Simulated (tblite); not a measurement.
# Run report: C₉H₂₉ClO₂Si₅, geometry relaxation (part 1 of 3)

- system: C₉H₂₉ClO₂Si₅, SMILES CO[Si@H]([SiH3])C[Si@H](Cl)C[Si](C)(C)C[Si](C)(C)OC
- method: GFN2-xTB geometry optimisation, gas phase (tblite 0.8.0)

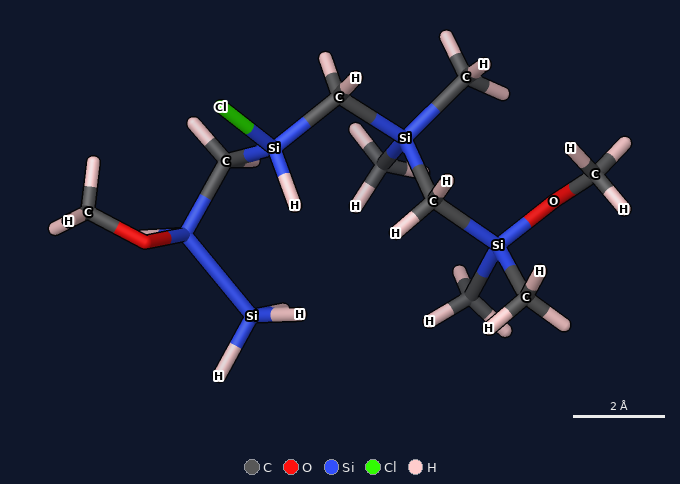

Fig. 1: The structure as given in the input (stick view, seen at a tilt). Bond lengths as drawn: Cl–Si 2.07 Å, C–H 1.07 to 1.10 Å, C–O 1.42 to 1.43 Å, C–Si 1.85 to 1.91 Å, H–Si 1.47 to 1.50 Å, O–Si 1.67 Å and Si–Si 2.34 Å.

## The input
```
{"job": {"xc": "GFN2-xTB", "basis": "xTB", "kind": "relax"}, "charge": 0, "multiplicity": 1}
C      6.201300     0.404700    -0.454200
O      4.983100    -0.247100    -0.825300
Si     3.981100    -0.799300     0.391600
Si     2.611400    -2.519200    -0.404600
C      2.963200     0.526100     1.210300
Si     2.020300     1.482200    -0.074300
Cl     3.238000     3.004400    -0.759900
C      0.505200     2.298300     0.594800
Si    -0.949700     1.065800     0.717100
C     -2.393300     2.108200     1.406200
C     -0.573500    -0.261100     1.976800
C     -1.384200     0.405700    -0.981000
Si    -2.796200    -0.831700    -0.974400
C     -2.221000    -2.483200    -0.278000
C     -3.217600    -1.156400    -2.802100
O     -4.140500    -0.272200    -0.148900
C     -4.992700     0.679600    -0.775900
H      5.993700     1.297700     0.146200
H      6.697500     0.724100    -1.366100
H      6.868500    -0.267300     0.094300
H      4.831100    -1.381800     1.448000
H      1.815900    -3.060300     0.742600
H      1.650600    -2.003200    -1.389200
H      3.412800    -3.634000    -0.989000
H      2.290700     0.077500     1.936300
H      3.607000     1.198400     1.777200
H      1.697700     0.677400    -1.268400
H      0.184000     3.112400    -0.063500
H      0.688300     2.727000     1.577400
H     -2.729800     2.826200     0.657200
H     -3.221500     1.475000     1.696200
H     -2.060300     2.666800     2.286600
H      0.076800    -1.032700     1.559400
H     -1.484600    -0.740100     2.339000
H     -0.069900     0.176100     2.848100
H     -1.646500     1.253900    -1.634800
H     -0.511800    -0.077300    -1.439000
H     -2.961000    -3.255600    -0.497800
H     -2.105100    -2.439000     0.810900
H     -1.277900    -2.777700    -0.711900
H     -2.347900    -1.590600    -3.314100
H     -3.490500    -0.245800    -3.298500
H     -4.035600    -1.871900    -2.881100
H     -5.727100     0.999000    -0.040000
H     -5.539900     0.229700    -1.613400
H     -4.443900     1.564200    -1.117900
```

The first line tells a small driver script what to run in tblite; the rest is the geometry in Å.

Hardware: 1 CPU thread, shared host.

Launch command:
```bash
OMP_NUM_THREADS=1 python <driver script> task.json out
```

## The program's output
```
step      E/eV     max force
  0   -1509.05899    1.721
  1   -1509.21797    0.757
  2   -1509.27966    0.388
  3   -1509.30820    0.454
  4   -1509.33739    0.514
  5   -1509.36492    0.444
  6   -1509.39368    0.304
  7   -1509.41796    0.261
  8   -1509.43595    0.237
  9   -1509.44834    0.200
 10   -1509.45727    0.190
 11   -1509.46511    0.184
 12   -1509.47481    0.238
 13   -1509.48698    0.290
 14   -1509.49949    0.231
 15   -1509.50957    0.223
 16   -1509.51687    0.179
 17   -1509.52238    0.174
 18   -1509.52744    0.150
 19   -1509.53230    0.123
 20   -1509.53704    0.116
 21   -1509.54202    0.179
 22   -1509.54711    0.202
 23   -1509.55189    0.146
 24   -1509.55624    0.149
 25   -1509.56001    0.116
 26   -1509.56333    0.142
 27   -1509.56635    0.126
 28   -1509.56869    0.084
 29   -1509.57045    0.075
 30   -1509.57219    0.105
 31   -1509.57431    0.111
 32   -1509.57679    0.155
 33   -1509.57937    0.142
 34   -1509.58186    0.110
 35   -1509.58423    0.097
 36   -1509.58651    0.086
 37   -1509.58860    0.106
 38   -1509.59026    0.071
 39   -1509.59149    0.065
 40   -1509.59264    0.072
 41   -1509.59387    0.076
 42   -1509.59503    0.073
 43   -1509.59596    0.059
 44   -1509.59673    0.062
 45   -1509.59751    0.067
 46   -1509.59836    0.069
 47   -1509.59920    0.075
 48   -1509.59995    0.052
 49   -1509.60067    0.060
 50   -1509.60142    0.069
 51   -1509.60229    0.065
 52   -1509.60304    0.050
 53   -1509.60363    0.035
 54   -1509.60363    0.035
 55   -1509.60389    0.031
 56   -1509.60465    0.033
 57   -1509.60487    0.032
 58   -1509.60548    0.031
 59   -1509.60581    0.036
 60   -1509.60621    0.042
 61   -1509.60654    0.039
 62   -1509.60686    0.027
 63   -1509.60713    0.030
 64   -1509.60744    0.033
 65   -1509.60778    0.040
 66   -1509.60814    0.034
 67   -1509.60845    0.030
 68   -1509.60876    0.028
 69   -1509.60911    0.038
 70   -1509.60948    0.041
 71   -1509.60983    0.031
 72   -1509.61015    0.028
 73   -1509.61053    0.034
 74   -1509.61105    0.054
 75   -1509.61170    0.067
 76   -1509.61229    0.057
 77   -1509.61276    0.040
 78   -1509.61317    0.046
 79   -1509.61365    0.070
 80   -1509.61423    0.069
 81   -1509.61483    0.049
 82   -1509.61542    0.045
 83   -1509.61601    0.057
 84   -1509.61670    0.087
 85   -1509.61743    0.083
 86   -1509.61804    0.044
 87   -1509.61849    0.042
 88   -1509.61891    0.041
 89   -1509.61940    0.055
 90   -1509.61997    0.049
 91   -1509.62057    0.045
 92   -1509.62116    0.041
 93   -1509.62173    0.048
 94   -1509.62217    0.056
 95   -1509.62254    0.036
 96   -1509.62284    0.027
 97   -1509.62313    0.037
 98   -1509.62332    0.036
 99   -1509.62367    0.034
100   -1509.62400    0.037
101   -1509.62438    0.039
102   -1509.62479    0.051
103   -1509.62523    0.052
104   -1509.62566    0.041
105   -1509.62608    0.041
106   -1509.62651    0.053
107   -1509.62698    0.049
108   -1509.62749    0.042
109   -1509.62803    0.049
110   -1509.62856    0.053
111   -1509.62901    0.047
112   -1509.62929    0.040
113   -1509.62948    0.034
114   -1509.62966    0.025
115   -1509.62987    0.022
116   -1509.63000    0.019
117   -1509.63018    0.025
118   -1509.63034    0.038
119   -1509.63053    0.042
120   -1509.63072    0.033
121   -1509.63093    0.029
122   -1509.63113    0.024
123   -1509.63133    0.027
124   -1509.63152    0.025
125   -1509.63172    0.024
126   -1509.63195    0.027
127   -1509.63221    0.029
128   -1509.63251    0.037
129   -1509.63287    0.037
130   -1509.63330    0.037
131   -1509.63375    0.042
132   -1509.63412    0.033
133   -1509.63438    0.026
134   -1509.63459    0.028
135   -1509.63481    0.040
136   -1509.63504    0.045
137   -1509.63527    0.035
138   -1509.63547    0.027
139   -1509.63564    0.027
140   -1509.63581    0.027
141   -1509.63601    0.026
142   -1509.63622    0.028
143   -1509.63641    0.033
144   -1509.63659    0.028
145   -1509.63674    0.027
146   -1509.63689    0.023
147   -1509.63702    0.023
148   -1509.63715    0.028
149   -1509.63730    0.027
150   -1509.63748    0.031
151   -1509.63766    0.030
152   -1509.63781    0.024
153   -1509.63792    0.023
154   -1509.63804    0.024
155   -1509.63818    0.030
156   -1509.63832    0.028
157   -1509.63846    0.025
158   -1509.63859    0.032
159   -1509.63873    0.030
160   -1509.63886    0.024
161   -1509.63896    0.020
162   -1509.63904    0.018
163   -1509.63911    0.016
164   -1509.63919    0.017
165   -1509.63925    0.013
166   -1509.63930    0.017
167   -1509.63936    0.021
168   -1509.63943    0.021
169   -1509.63952    0.018
170   -1509.63963    0.017
171   -1509.63974    0.021
172   -1509.63988    0.026
173   -1509.64000    0.024
174   -1509.64010    0.018
175   -1509.64015    0.012
176   -1509.64019    0.014
177   -1509.64024    0.016
178   -1509.64029    0.014
179   -1509.64034    0.012
180   -1509.64039    0.012
181   -1509.64044    0.014
182   -1509.64049    0.012
183   -1509.64054    0.011
184   -1509.64057    0.011
185   -1509.64061    0.012
186   -1509.64064    0.013
187   -1509.64069    0.016
188   -1509.64073    0.014
189   -1509.64077    0.013
190   -1509.64081    0.013
191   -1509.64085    0.011
192   -1509.64087    0.008
193   -1509.64090    0.009
194   -1509.64093    0.009
195   -1509.64096    0.010
196   -1509.64100    0.013
197   -1509.64104    0.011
198   -1509.64108    0.011
199   -1509.64112    0.012
200   -1509.64115    0.017
201   -1509.64118    0.017
202   -1509.64121    0.011
203   -1509.64124    0.008
204   -1509.64127    0.010
205   -1509.64131    0.018
206   -1509.64136    0.019
207   -1509.64140    0.014
208   -1509.64144    0.012
209   -1509.64147    0.009
210   -1509.64149    0.013
211   -1509.64152    0.014
212   -1509.64155    0.017
213   -1509.64159    0.015
214   -1509.64163    0.017
215   -1509.64168    0.014
216   -1509.64172    0.011
217   -1509.64176    0.010
218   -1509.64179    0.009
219   -1509.64182    0.012
220   -1509.64185    0.014
221   -1509.64189    0.013
222   -1509.64193    0.010
223   -1509.64196    0.012
224   -1509.64199    0.009
225   -1509.64202    0.012
226   -1509.64206    0.011
227   -1509.64209    0.011
228   -1509.64213    0.010
229   -1509.64217    0.012
230   -1509.64222    0.012
231   -1509.64226    0.010
232   -1509.64230    0.009
233   -1509.64232    0.009
234   -1509.64234    0.007
235   -1509.64237    0.011
236   -1509.64239    0.011
237   -1509.64241    0.008
238   -1509.64244    0.009
239   -1509.64246    0.009
240   -1509.64250    0.013
241   -1509.64254    0.012
242   -1509.64257    0.010
243   -1509.64261    0.010
244   -1509.64265    0.011
245   -1509.64268    0.012
246   -1509.64273    0.011
247   -1509.64277    0.014
248   -1509.64281    0.013
249   -1509.64284    0.011
250   -1509.64287    0.009
251   -1509.64290    0.009
252   -1509.64293    0.011
253   -1509.64298    0.013
254   -1509.64304    0.013
255   -1509.64311    0.014
256   -1509.64318    0.013
257   -1509.64325    0.015
258   -1509.64332    0.018
259   -1509.64337    0.017
260   -1509.64342    0.018
261   -1509.64347    0.014
262   -1509.64355    0.017
263   -1509.64365    0.021
264   -1509.64373    0.017
265   -1509.64380    0.015
266   -1509.64385    0.013
267   -1509.64391    0.015
268   -1509.64398    0.018
269   -1509.64405    0.017
270   -1509.64411    0.014
271   -1509.64417    0.010
272   -1509.64423    0.012
273   -1509.64428    0.010
274   -1509.64431    0.013
275   -1509.64434    0.014
276   -1509.64437    0.015
277   -1509.64441    0.016
278   -1509.64446    0.011
279   -1509.64451    0.012
280   -1509.64454    0.012
281   -1509.64458    0.015
282   -1509.64463    0.013
283   -1509.64468    0.013
284   -1509.64473    0.012
285   -1509.64478    0.016
286   -1509.64484    0.016
287   -1509.64489    0.013
288   -1509.64494    0.013
289   -1509.64497    0.013
290   -1509.64500    0.013
291   -1509.64503    0.011
292   -1509.64507    0.013
293   -1509.64511    0.014
294   -1509.64516    0.011
295   -1509.64520    0.011
296   -1509.64524    0.012
297   -1509.64528    0.014
298   -1509.64532    0.012
299   -1509.64535    0.011
300   -1509.64538    0.010
301   -1509.64541    0.010
302   -1509.64545    0.013
303   -1509.64549    0.016
304   -1509.64552    0.013
305   -1509.64555    0.009
306   -1509.64558    0.008
307   -1509.64561    0.011
308   -1509.64564    0.014
309   -1509.64567    0.013
310   -1509.64570    0.012
311   -1509.64574    0.013
312   -1509.64579    0.014
313   -1509.64583    0.012
314   -1509.64588    0.011
315   -1509.64593    0.013
316   -1509.64599    0.017
317   -1509.64606    0.018
318   -1509.64611    0.012
319   -1509.64615    0.012
320   -1509.64621    0.010
321   -1509.64625    0.012
322   -1509.64630    0.011
323   -1509.64633    0.008
324   -1509.64635    0.007
325   -1509.64637    0.008
326   -1509.64638    0.009
327   -1509.64640    0.006
328   -1509.64641    0.005
329   -1509.64642    0.006
330   -1509.64643    0.007
331   -1509.64643    0.006
332   -1509.64644    0.005
333   -1509.64645    0.005
334   -1509.64645    0.006
335   -1509.64646    0.006
336   -1509.64646    0.004
337   -1509.64647    0.005
338   -1509.64648    0.008
339   -1509.64649    0.009
340   -1509.64650    0.006
341   -1509.64651    0.005
342   -1509.64652    0.006
343   -1509.64653    0.010
344   -1509.64654    0.012
345   -1509.64655    0.008
346   -1509.64656    0.007
347   -1509.64657    0.006
348   -1509.64658    0.009
349   -1509.64658    0.008
350   -1509.64659    0.005
351   -1509.64660    0.004
352   -1509.64660    0.007
353   -1509.64661    0.007
354   -1509.64662    0.005
355   -1509.64663    0.005
356   -1509.64664    0.005
357   -1509.64665    0.007
358   -1509.64666    0.006
359   -1509.64667    0.005
360   -1509.64667    0.008
361   -1509.64668    0.007
362   -1509.64669    0.008
363   -1509.64670    0.008
364   -1509.64671    0.007
365   -1509.64672    0.008
366   -1509.64673    0.006
367   -1509.64674    0.007
368   -1509.64675    0.006
369   -1509.64676    0.005
370   -1509.64677    0.004
```

## Trajectory as extended XYZ (Å, eV, eV/Å), 12 frames, from step=0 to step=370
```
46
Properties=species:S:1:pos:R:3:forces:R:3 step=0 energy=-1509.05899
C     6.2013    0.4047   -0.4542   -0.5030   0.0300  -0.3220
O     4.9831   -0.2471   -0.8253    0.2110  -0.0410   1.3080
Si    3.9811   -0.7993    0.3916    0.5630  -1.2760  -1.0080
Si    2.6114   -2.5192   -0.4046    0.4660   0.2130   0.1740
C     2.9632    0.5261    1.2103    0.0700   0.3040   0.7590
Si    2.0203    1.4822   -0.0743    0.4870   0.5950  -1.1220
Cl    3.2380    3.0044   -0.7599   -0.0980  -0.2780   0.0790
C     0.5052    2.2983    0.5948   -0.8250   0.2850   0.0930
Si   -0.9497    1.0658    0.7171   -0.2810   0.8840   0.2180
C    -2.3933    2.1082    1.4062    0.2450   0.1830   0.0340
C    -0.5735   -0.2611    1.9768    0.3240  -0.5300   0.6310
C    -1.3842    0.4057   -0.9810    0.3460   0.3250  -0.6760
Si   -2.7962   -0.8317   -0.9744   -0.7170  -0.1000   0.0460
C    -2.2210   -2.4832   -0.2780   -0.4800  -0.1900   0.7050
C    -3.2176   -1.1564   -2.8021    0.3020  -0.5920   0.0920
O    -4.1405   -0.2722   -0.1489    0.3250   0.1610  -0.8840
C    -4.9927    0.6796   -0.7759    0.0010  -0.2270   0.3030
H     5.9937    1.2977    0.1462    0.0180  -0.2030  -0.0330
H     6.6975    0.7241   -1.3661   -0.0070  -0.0360  -0.1580
H     6.8685   -0.2673    0.0943   -0.2290   0.0380  -0.0230
H     4.8311   -1.3818    1.4480    0.1700   0.0840   0.0870
H     1.8159   -3.0603    0.7426    0.2410   0.1130  -0.4360
H     1.6506   -2.0032   -1.3892   -0.0450  -0.2280   0.0030
H     3.4128   -3.6340   -0.9890   -0.4170   0.2790   0.1620
H     2.2907    0.0775    1.9363   -0.0120  -0.0350  -0.0440
H     3.6070    1.1984    1.7772   -0.0070   0.0920   0.0420
H     1.6977    0.6774   -1.2684    0.1190   0.1150   0.1100
H     0.1840    3.1124   -0.0635    0.1670  -0.0880   0.2010
H     0.6883    2.7270    1.5774   -0.0110   0.0790  -0.0450
H    -2.7298    2.8262    0.6572   -0.0770  -0.0940   0.2360
H    -3.2215    1.4750    1.6962   -0.0940   0.0840  -0.0420
H    -2.0603    2.6668    2.2866   -0.2110  -0.0850  -0.2060
H     0.0768   -1.0327    1.5594   -0.1150   0.0730   0.1580
H    -1.4846   -0.7401    2.3390    0.2020   0.0710  -0.0850
H    -0.0699    0.1761    2.8481   -0.1310  -0.2220  -0.2210
H    -1.6465    1.2539   -1.6348    0.1740  -0.2930   0.2120
H    -0.5118   -0.0773   -1.4390   -0.2580   0.1920   0.1260
H    -2.9610   -3.2556   -0.4978    0.2300   0.0640   0.0890
H    -2.1051   -2.4390    0.8109    0.0070  -0.1200  -0.4030
H    -1.2779   -2.7777   -0.7119    0.0840   0.0010  -0.0200
H    -2.3479   -1.5906   -3.3141   -0.3990   0.2030   0.0880
H    -3.4905   -0.2458   -3.2985   -0.1420   0.2420  -0.3410
H    -4.0356   -1.8719   -2.8811    0.0590   0.1380  -0.1360
H    -5.7271    0.9990   -0.0400   -0.0110  -0.0010   0.1630
H    -5.5399    0.2297   -1.6134    0.2600   0.0490   0.0740
H    -4.4439    1.5642   -1.1179   -0.0020  -0.2570   0.0090
```

Cost: the GFN2-xTB geometry optimisation behind this (46 atoms in its input) needed 14 s of wall time on one thread of Arm Neoverse V1. The machine was shared, so the time is rough.
